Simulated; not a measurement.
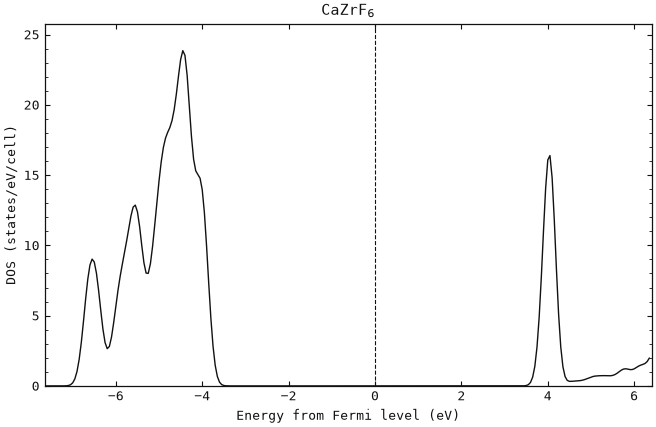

Density of states. Energies are counted from the Fermi level. The curve is built from the levels of the k mesh with Gaussians 0.3 eV wide, which also blur the band edges.

System: CaZrF₆, space group P-1, 8 atoms in the cell, CuSnF6-2 type type.

```xyz
8
Lattice="6.0156 0.0770 -0.0616 2.9412 5.2466 0.1147 0.0086 3.3356 5.0109" Properties=species:S:1:pos:R:3 pbc="T T T"
Ca    0.0000    0.0000    0.0000
Zr    3.0121    1.7063    2.4747
F     7.3716    6.1825    1.3873
F     1.5938    2.4766    3.6768
F     5.9919    5.2799    3.7073
F     2.9736    3.3793    1.3568
F     1.5851    0.8958    1.3099
F     7.3803    7.7634    3.7542
```

Computed with an electronic-structure code: DFT, r2SCAN+rVV10, plane waves, PAW, no spin polarisation, 6×8×6 k mesh, 500 eV cutoff.

Is there a gap at the Fermi level, and how wide?

There is a gap; over the k points computed it is 7.72 eV (direct among those points).

How wide is the upper valence band?

The upper group of valence states starts about 2.9 eV under the valence-band top (which lies at −3.9 eV on this axis), with a gap beneath it; it holds about 36 electrons a cell.

Where is the tallest peak of the filled states in the window?

Within the window shown, the tallest peak of the filled states lies 0.6 eV under the valence-band top, at about 24 states per eV and cell.

Timing: the r2SCAN+rVV10 single point behind this (8 atoms in its input) took 67 s (wall time) on 4 threads of Arm Neoverse N1. The command was `dft run input.yaml --threads 4 --pin off --max-ram 4608MiB --backend cpu --events-out ev --progress --plain --runs-dir out`. The host was shared, and the program was a development build.
